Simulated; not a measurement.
## InF$_{2}$: single-point calculation

System: InF$_{2}$, multiplicity 2.
Method: B3LYP/def2-SVP, UKS, core potentials def2-SVP.

The geometry was optimised with wB97X-V/def2-SVP.

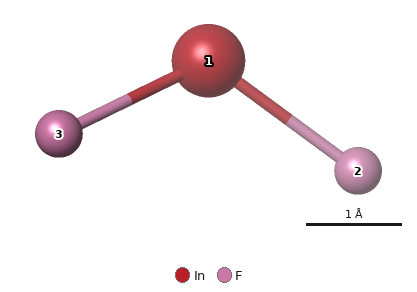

*The input geometry (ball-and-stick view, seen at an oblique angle; atoms are numbered from 1 in the order of the input). Sticks mark near contacts.*

## The input
```yaml
crystal:
  periodic: [false, false, false]
  atoms:
    - {symbol: In, position_ang: [-0.317563, 0.386462, -0.414643]}
    - {symbol: F, position_ang: [-1.915930, -0.217917, -1.383657]}
    - {symbol: F, position_ang: [0.260494, 2.240356, -0.711200]}
basis:
  gaussian:
    orbitals: def2-SVP
magnetization:
  spin_polarized: true
  initial_magnetization: 1
hamiltonian:
  xc: {name: B3LYP}
```

Machine: 1 thread of Arm Neoverse V2, 24 GiB of memory available, shared host.

Command:
```bash
dft run in.yaml --threads 1 --pin off --max-ram 3480MiB --events-out events.jsonl --progress --plain --runs-dir runs
```

## Output
```
Functional definition: B3LYP
  name "B3LYP"
  parameter a0 = 0.2
  parameter ax = 0.72
  parameter ac = 0.81
  exchange = (1 - a0 - ax)*slater_x + ax*b88_x + a0*exact_x
  correlation = (1 - ac)*vwn_rpa_c + ac*lyp_c
595 factors; integrals over basis functions are off by at most 2.4e-4 eV
mean field evaluation 1: about -10599.8276 eV, gradient 3.9e1 eV
mean field evaluation 2: about -10556.2009 eV, gradient 1.1e2 eV
mean field evaluation 4: about -10605.5177 eV, gradient 1.7e0 eV
mean field evaluation 8: about -10605.5679 eV, gradient 7.8e-2 eV
mean field evaluation 16: about -10605.5680 eV, gradient 2.6e-5 eV
mean field -10605.56797326 eV, -389.7474343053 hartree, gradient 2.6e-5 eV, S^2 0.753137; 0 other end points of the search recorded, 0 dependent functions left out
reference -10605.56818033 eV, -389.7474419148 hartree; 20, 19 occupied and 34, 35 virtual orbitals, 595 factors
Total energy: -10605.56818033 eV, -389.7474419148 hartree
```

## Results in brief

- outcome: converged
- total energy: −389.747442 hartree
- basis functions: 54
- ⟨S²⟩: 0.753
- SCF solution under orbital rotations: stable
- wall time: 1.6 s
- peak memory: 0.12 GiB
